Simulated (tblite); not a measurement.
# SnHCl2O: geometry relaxation

- system: SnHCl2O, multiplicity 2
- method: GFN2-xTB, U-SCC (tblite 0.8.0)

The geometry comes from this level: GFN2-xTB.

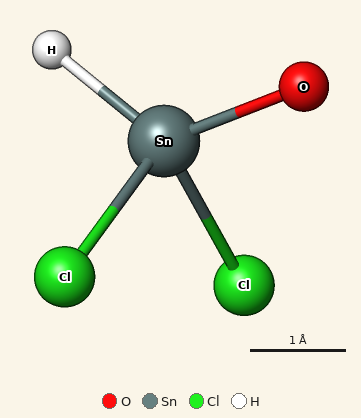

*The input geometry (ball-and-stick view, seen at a tilt). Sticks mark near contacts.*

Bond lengths as drawn: Cl–Sn 2.35 Å, H–Sn 1.69 Å and O–Sn 1.81 Å.

Summary

| quantity | value |
| --- | --- |
| outcome | converged |
| total energy | −15.738035 hartree |
| basis functions | 32 |
| largest force | 0.001 eV/Å |
| dipole moment | 3.44 D |
| hardware | 1 thread of Intel Xeon @ 2.70GHz, 189 GiB of memory available, shared host |
| wall time | 0.89 s |
| peak memory | 0.081 GiB |

Input file (calc.py)
```python
"""GFN2-xTB geometry optimisation"""
import json
import numpy as np
from tblite.interface import Calculator
from tblite.interface import symbols_to_numbers
from scipy.optimize import minimize

symbols = list(map(str, np.loadtxt("molecule.xyz", skiprows=2, usecols=0, dtype=str, ndmin=1)))
numbers = np.array(symbols_to_numbers(symbols))
positions = np.loadtxt("molecule.xyz", skiprows=2, usecols=(1, 2, 3), ndmin=2) / 0.5291772

calc = Calculator("GFN2-xTB", numbers, positions, charge=0, uhf=1)
calc.set("verbosity", 0)
calc.set("accuracy", 0.01)
calc.add("spin-polarization", 1.0)
last, frames, energies, grads = [None], [], [], []

def fun(x):
    calc.update(x.reshape(-1, 3))
    last[0] = calc.singlepoint(last[0])
    return float(last[0].get('energy')), last[0].get('gradient').ravel()

def show(x):
    e, g = fun(x)
    frames.append(x.reshape(-1, 3).tolist())
    energies.append(e)
    grads.append(g.reshape(-1, 3).tolist())
    print(f"{len(energies) - 1:4d} {e:16.9f} {np.abs(g).max():12.3e} {np.linalg.norm(g):12.3e}")

print("step      energy/Eh       max grad     grad norm")
show(positions.ravel())
opt = minimize(fun, positions.ravel(), jac=True, method="BFGS", callback=show, options={"gtol": 3e-05, "maxiter": 500})
print("converged:", opt.success, "-", opt.message)
fun(opt.x)
wfn = last[0]
final = opt.x.reshape(-1, 3)
print("final geometry (angstrom)")
for s, p in zip(symbols, final * 0.529177210903):
    print(f"{s:<2} {p[0]:12.6f} {p[1]:12.6f} {p[2]:12.6f}")
print(f"Total energy: {wfn.get('energy'):.8f} Eh")
eps = np.atleast_2d(wfn.get("orbital-energies")) * 27.211386
occ = np.atleast_2d(wfn.get("orbital-occupations"))
filled = occ.sum(axis=0) if eps.shape[0] == 1 else occ[0]
homo = np.nonzero(filled > 0.5)[0].max()
print("  MO   occupation   energy/eV")
for i in range(max(0, homo - 4), min(eps.shape[1], homo + 5)):
    print(f"{i + 1:4d} {filled[i]:10.4f} {eps[0, i]:12.4f}")
mu = wfn.get("dipole") * 2.541746
print(f"dipole: {np.linalg.norm(mu):.4f} D, components " + " ".join(f"{c:.4f}" for c in mu))
q = wfn.get("charges")
print("Charges:", " ".join(f"{s}{i + 1}={c:+.4f}" for i, (s, c) in enumerate(zip(symbols, q))))
out = {k: np.asarray(wfn.get(k)).tolist() for k in ("energy", "gradient", "charges", "dipole", "orbital-energies", "orbital-occupations")}
out.update(symbols=symbols, positions=(positions * 0.529177210903).tolist(), final=final.tolist(), frames=frames, step_energies=energies, grads=grads, success=bool(opt.success))
json.dump(out, open("results.json", "w"))
```

File molecule.xyz
```
5

O      0.738170    -1.332620     1.122420
Sn     0.192260     0.107980     0.178990
Cl     0.486640    -0.545090    -2.058870
Cl    -2.146700     0.066510     0.399230
H      0.729630     1.703210     0.358220
```

Run as:
```bash
python calc.py
```

The program's output
```
step      energy/Eh       max grad     grad norm
   0    -15.737624889    5.384e-03    9.712e-03
   1    -15.737707622    4.453e-03    7.445e-03
   2    -15.737825432    2.461e-03    4.056e-03
   3    -15.737867945    1.939e-03    3.516e-03
   4    -15.737883763    2.149e-03    3.285e-03
   5    -15.737906457    1.838e-03    2.841e-03
   6    -15.737923859    1.195e-03    2.904e-03
   7    -15.737941292    2.278e-03    3.365e-03
   8    -15.737964452    2.923e-03    3.817e-03
   9    -15.737993256    2.564e-03    3.522e-03
  10    -15.738013975    1.175e-03    2.208e-03
  11    -15.738021312    9.196e-04    1.439e-03
  12    -15.738024551    9.266e-04    1.325e-03
  13    -15.738028199    7.875e-04    1.271e-03
  14    -15.738031854    6.501e-04    9.851e-04
  15    -15.738033694    2.483e-04    4.614e-04
  16    -15.738034057    9.314e-05    1.664e-04
  17    -15.738034101    6.004e-05    1.405e-04
  18    -15.738034136    7.547e-05    1.456e-04
  19    -15.738034197    9.488e-05    1.586e-04
  20    -15.738034303    1.151e-04    1.733e-04
  21    -15.738034467    1.187e-04    1.736e-04
  22    -15.738034590    7.911e-05    1.211e-04
  23    -15.738034623    3.613e-05    5.884e-05
  24    -15.738034633    1.103e-05    1.993e-05
converged: True - Optimization terminated successfully.
final geometry (angstrom)
O      0.731888    -1.313944     1.111020
Sn     0.156085     0.131395     0.134500
Cl     0.505170    -0.564106    -2.053038
Cl    -2.146529     0.051602     0.422018
H      0.753386     1.695043     0.385489
Total energy: -15.73803463 Eh
  MO   occupation   energy/eV
   9     1.0000     -13.1602
  10     1.0000     -12.8317
  11     1.0000     -12.7969
  12     1.0000     -12.7738
  13     1.0000     -12.7022
  14     0.0000      -8.2800
  15     0.0000      -4.0630
  16     0.0000      -3.6813
  17     0.0000      -2.3401
dipole: 3.4355 D, components 0.0171 3.3381 -0.8122
Charges: O1=-0.3175 Sn2=+0.4046 Cl3=-0.0767 Cl4=-0.0767 H5=+0.0662
```

Trajectory as extended XYZ (Å, eV, eV/Å), 25 frames, from step=0 to step=24
```
5
Properties=species:S:1:pos:R:3:forces:R:3 step=0 energy=-428.24259
O     0.7382   -1.3326    1.1224    0.0787  -0.1929   0.1323
Sn    0.1923    0.1080    0.1790   -0.2078   0.2168  -0.2769
Cl    0.4866   -0.5451   -2.0589    0.0086   0.0089   0.0991
Cl   -2.1467    0.0665    0.3992    0.0972  -0.0120   0.0157
H     0.7296    1.7032    0.3582    0.0233  -0.0208   0.0299
5
Properties=species:S:1:pos:R:3:forces:R:3 step=1 energy=-428.24484
O     0.7390   -1.3346    1.1238    0.0520  -0.1184   0.0852
Sn    0.1901    0.1102    0.1761   -0.1827   0.1325  -0.2290
Cl    0.4867   -0.5450   -2.0579    0.0109   0.0062   0.0920
Cl   -2.1457    0.0664    0.3994    0.0896  -0.0124   0.0180
H     0.7299    1.7030    0.3585    0.0301  -0.0079   0.0339
5
Properties=species:S:1:pos:R:3:forces:R:3 step=2 energy=-428.24805
O     0.7406   -1.3383    1.1265    0.0015   0.0203  -0.0035
Sn    0.1845    0.1144    0.1691   -0.1203  -0.0098  -0.1266
Cl    0.4871   -0.5448   -2.0550    0.0170  -0.0036   0.0656
Cl   -2.1429    0.0660    0.3999    0.0617  -0.0142   0.0236
H     0.7308    1.7027    0.3595    0.0400   0.0073   0.0408
5
Properties=species:S:1:pos:R:3:forces:R:3 step=3 energy=-428.24920
O     0.7416   -1.3403    1.1280   -0.0288   0.0997  -0.0557
Sn    0.1792    0.1168    0.1628   -0.0627  -0.0718  -0.0493
Cl    0.4875   -0.5447   -2.0523    0.0226  -0.0152   0.0331
Cl   -2.1403    0.0655    0.4007    0.0272  -0.0164   0.0285
H     0.7320    1.7027    0.3608    0.0416   0.0037   0.0434
5
Properties=species:S:1:pos:R:3:forces:R:3 step=4 energy=-428.24963
O     0.7417   -1.3400    1.1280   -0.0343   0.1105  -0.0643
Sn    0.1764    0.1171    0.1597   -0.0332  -0.0610  -0.0203
Cl    0.4880   -0.5449   -2.0508    0.0251  -0.0224   0.0122
Cl   -2.1390    0.0652    0.4013    0.0053  -0.0180   0.0306
H     0.7329    1.7027    0.3618    0.0372  -0.0091   0.0418
5
Properties=species:S:1:pos:R:3:forces:R:3 step=5 energy=-428.25025
O     0.7413   -1.3377    1.1270   -0.0317   0.0945  -0.0575
Sn    0.1722    0.1165    0.1554    0.0074  -0.0049   0.0094
Cl    0.4890   -0.5456   -2.0488    0.0280  -0.0334  -0.0208
Cl   -2.1373    0.0644    0.4026   -0.0294  -0.0202   0.0327
H     0.7347    1.7024    0.3639    0.0256  -0.0360   0.0362
5
Properties=species:S:1:pos:R:3:forces:R:3 step=6 energy=-428.25072
O     0.7403   -1.3343    1.1252   -0.0201   0.0558  -0.0354
Sn    0.1694    0.1158    0.1525    0.0287   0.0614   0.0157
Cl    0.4903   -0.5466   -2.0478    0.0287  -0.0398  -0.0426
Cl   -2.1365    0.0634    0.4041   -0.0520  -0.0212   0.0328
H     0.7365    1.7016    0.3659    0.0147  -0.0561   0.0295
5
Properties=species:S:1:pos:R:3:forces:R:3 step=7 energy=-428.25120
O     0.7391   -1.3300    1.1227   -0.0044   0.0081  -0.0068
Sn    0.1674    0.1158    0.1504    0.0324   0.1171   0.0059
Cl    0.4918   -0.5482   -2.0475    0.0272  -0.0412  -0.0526
Cl   -2.1367    0.0623    0.4060   -0.0619  -0.0206   0.0306
H     0.7384    1.7001    0.3683    0.0068  -0.0635   0.0229
5
Properties=species:S:1:pos:R:3:forces:R:3 step=8 energy=-428.25183
O     0.7373   -1.3241    1.1194    0.0127  -0.0418   0.0240
Sn    0.1651    0.1173    0.1475    0.0235   0.1503  -0.0119
Cl    0.4943   -0.5508   -2.0478    0.0231  -0.0376  -0.0538
Cl   -2.1377    0.0604    0.4090   -0.0620  -0.0178   0.0257
H     0.7411    1.6973    0.3719    0.0028  -0.0532   0.0160
5
Properties=species:S:1:pos:R:3:forces:R:3 step=9 energy=-428.25261
O     0.7352   -1.3170    1.1153    0.0241  -0.0741   0.0442
Sn    0.1619    0.1214    0.1431    0.0053   0.1318  -0.0268
Cl    0.4980   -0.5549   -2.0487    0.0163  -0.0280  -0.0454
Cl   -2.1398    0.0576    0.4134   -0.0513  -0.0123   0.0178
H     0.7448    1.6928    0.3769    0.0055  -0.0174   0.0101
5
Properties=species:S:1:pos:R:3:forces:R:3 step=10 energy=-428.25318
O     0.7339   -1.3124    1.1128    0.0195  -0.0604   0.0359
Sn    0.1589    0.1267    0.1386   -0.0095   0.0558  -0.0239
Cl    0.5013   -0.5586   -2.0499    0.0099  -0.0168  -0.0313
Cl   -2.1420    0.0552    0.4173   -0.0347  -0.0065   0.0104
H     0.7479    1.6891    0.3812    0.0148   0.0278   0.0089
5
Properties=species:S:1:pos:R:3:forces:R:3 step=11 energy=-428.25338
O     0.7338   -1.3121    1.1127    0.0080  -0.0278   0.0155
Sn    0.1577    0.1293    0.1367   -0.0115  -0.0040  -0.0111
Cl    0.5024   -0.5599   -2.0506    0.0075  -0.0115  -0.0223
Cl   -2.1430    0.0544    0.4186   -0.0246  -0.0040   0.0077
H     0.7491    1.6883    0.3826    0.0206   0.0473   0.0103
5
Properties=species:S:1:pos:R:3:forces:R:3 step=12 energy=-428.25347
O     0.7341   -1.3129    1.1132    0.0001  -0.0059   0.0016
Sn    0.1573    0.1301    0.1360   -0.0083  -0.0288  -0.0015
Cl    0.5027   -0.5603   -2.0511    0.0067  -0.0095  -0.0175
Cl   -2.1436    0.0542    0.4189   -0.0195  -0.0034   0.0069
H     0.7496    1.6889    0.3830    0.0210   0.0476   0.0106
5
Properties=species:S:1:pos:R:3:forces:R:3 step=13 energy=-428.25356
O     0.7344   -1.3138    1.1137   -0.0069   0.0123  -0.0104
Sn    0.1567    0.1306    0.1353   -0.0029  -0.0405   0.0070
Cl    0.5031   -0.5609   -2.0519    0.0053  -0.0072  -0.0113
Cl   -2.1446    0.0539    0.4194   -0.0129  -0.0030   0.0057
H     0.7504    1.6903    0.3835    0.0173   0.0384   0.0090
5
Properties=species:S:1:pos:R:3:forces:R:3 step=14 energy=-428.25366
O     0.7344   -1.3141    1.1138   -0.0101   0.0193  -0.0157
Sn    0.1560    0.1306    0.1345    0.0022  -0.0334   0.0107
Cl    0.5039   -0.5619   -2.0532    0.0029  -0.0041  -0.0033
Cl   -2.1460    0.0534    0.4203   -0.0044  -0.0024   0.0034
H     0.7518    1.6921    0.3846    0.0094   0.0206   0.0049
5
Properties=species:S:1:pos:R:3:forces:R:3 step=15 energy=-428.25371
O     0.7341   -1.3136    1.1134   -0.0076   0.0106  -0.0108
Sn    0.1555    0.1304    0.1341    0.0034  -0.0128   0.0068
Cl    0.5046   -0.5629   -2.0541    0.0009  -0.0018   0.0019
Cl   -2.1472    0.0529    0.4211    0.0013  -0.0019   0.0014
H     0.7530    1.6932    0.3856    0.0020   0.0058   0.0006
5
Properties=species:S:1:pos:R:3:forces:R:3 step=16 energy=-428.25372
O     0.7339   -1.3131    1.1129   -0.0043   0.0009  -0.0048
Sn    0.1554    0.1302    0.1341    0.0021   0.0002   0.0021
Cl    0.5048   -0.5632   -2.0543    0.0003  -0.0012   0.0028
Cl   -2.1475    0.0527    0.4214    0.0023  -0.0017   0.0008
H     0.7533    1.6933    0.3859   -0.0004   0.0018  -0.0009
5
Properties=species:S:1:pos:R:3:forces:R:3 step=17 energy=-428.25372
O     0.7338   -1.3129    1.1128   -0.0031  -0.0021  -0.0028
Sn    0.1555    0.1302    0.1341    0.0013   0.0029   0.0006
Cl    0.5049   -0.5632   -2.0542    0.0003  -0.0012   0.0024
Cl   -2.1474    0.0527    0.4214    0.0020  -0.0017   0.0008
H     0.7533    1.6933    0.3859   -0.0004   0.0021  -0.0010
5
Properties=species:S:1:pos:R:3:forces:R:3 step=18 energy=-428.25373
O     0.7337   -1.3128    1.1127   -0.0024  -0.0036  -0.0017
Sn    0.1555    0.1302    0.1342    0.0007   0.0039  -0.0002
Cl    0.5049   -0.5632   -2.0541    0.0003  -0.0012   0.0021
Cl   -2.1473    0.0526    0.4214    0.0016  -0.0016   0.0008
H     0.7533    1.6932    0.3859   -0.0003   0.0025  -0.0010
5
Properties=species:S:1:pos:R:3:forces:R:3 step=19 energy=-428.25373
O     0.7335   -1.3128    1.1125   -0.0016  -0.0049  -0.0005
Sn    0.1556    0.1303    0.1342    0.0001   0.0046  -0.0010
Cl    0.5049   -0.5633   -2.0540    0.0003  -0.0012   0.0016
Cl   -2.1472    0.0525    0.4215    0.0013  -0.0014   0.0008
H     0.7533    1.6933    0.3858   -0.0001   0.0029  -0.0009
5
Properties=species:S:1:pos:R:3:forces:R:3 step=20 energy=-428.25373
O     0.7332   -1.3129    1.1122   -0.0006  -0.0059   0.0008
Sn    0.1557    0.1305    0.1343   -0.0006   0.0050  -0.0018
Cl    0.5049   -0.5634   -2.0538    0.0004  -0.0010   0.0010
Cl   -2.1471    0.0524    0.4215    0.0007  -0.0011   0.0007
H     0.7532    1.6935    0.3858    0.0001   0.0031  -0.0007
5
Properties=species:S:1:pos:R:3:forces:R:3 step=21 energy=-428.25374
O     0.7326   -1.3132    1.1116    0.0006  -0.0061   0.0021
Sn    0.1559    0.1308    0.1344   -0.0013   0.0046  -0.0024
Cl    0.5050   -0.5637   -2.0534    0.0005  -0.0007   0.0001
Cl   -2.1468    0.0520    0.4217    0.0000  -0.0005   0.0007
H     0.7533    1.6940    0.3856    0.0002   0.0027  -0.0005
5
Properties=species:S:1:pos:R:3:forces:R:3 step=22 energy=-428.25374
O     0.7320   -1.3136    1.1110    0.0012  -0.0041   0.0023
Sn    0.1561    0.1313    0.1346   -0.0014   0.0026  -0.0019
Cl    0.5051   -0.5640   -2.0530    0.0006  -0.0001  -0.0007
Cl   -2.1465    0.0517    0.4219   -0.0005   0.0002   0.0006
H     0.7533    1.6947    0.3855    0.0001   0.0015  -0.0003
5
Properties=species:S:1:pos:R:3:forces:R:3 step=23 energy=-428.25374
O     0.7318   -1.3138    1.1109    0.0007  -0.0019   0.0012
Sn    0.1561    0.1314    0.1345   -0.0008   0.0009  -0.0009
Cl    0.5052   -0.5641   -2.0530    0.0006   0.0001  -0.0006
Cl   -2.1465    0.0516    0.4220   -0.0003   0.0003   0.0005
H     0.7534    1.6950    0.3855   -0.0001   0.0005  -0.0003
5
Properties=species:S:1:pos:R:3:forces:R:3 step=24 energy=-428.25374
O     0.7319   -1.3139    1.1110    0.0000  -0.0003   0.0001
Sn    0.1561    0.1314    0.1345   -0.0003  -0.0001  -0.0001
Cl    0.5052   -0.5641   -2.0530    0.0006   0.0001  -0.0002
Cl   -2.1465    0.0516    0.4220   -0.0001   0.0003   0.0005
H     0.7534    1.6950    0.3855   -0.0003  -0.0001  -0.0003
```

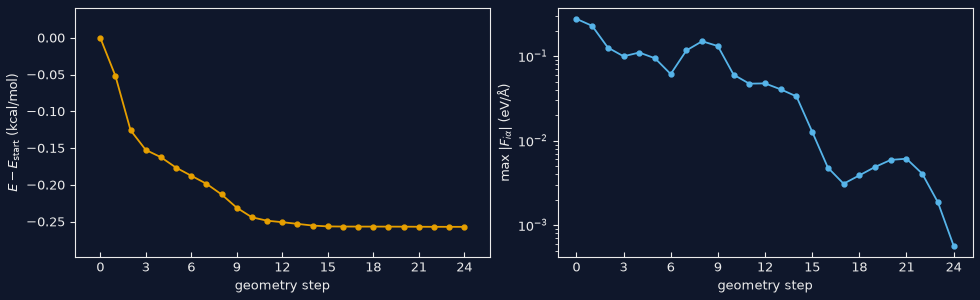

*Progress of the relaxation, step by step (steps are counted from 0).*

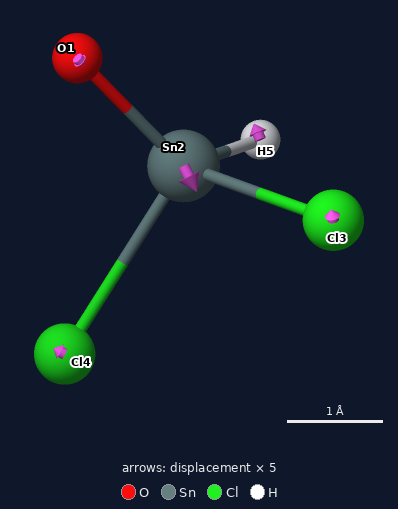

*The starting structure with the displacements as pink arrows, magnified 5 times (ball-and-stick view, seen at a tilt). The two geometries are laid on each other by the best rigid fit.*

The largest move after the best rigid fit is that of Sn2, 0.062 Å. By element the largest moves are Sn 0.062 Å, H 0.037 Å, Cl 0.027 Å, O 0.023 Å. Among the contacts that change: O1–Sn2 1.806 → 1.837 Å, Sn2–Cl3 2.350 → 2.322 Å. Among the angles that change: O1–Sn2–H5 126.9° → 122.5°, Cl3–Sn2–Cl4 102.1° → 104.8°, Cl3–Sn2–H5 108.8° → 111.3°. The energy falls by 0.26 kcal/mol in 24 geometry steps. Largest force component: 0.28 eV/Å at the start, 0.00057 eV/Å at the end. (Atoms are counted from 1 in the order of the input.)
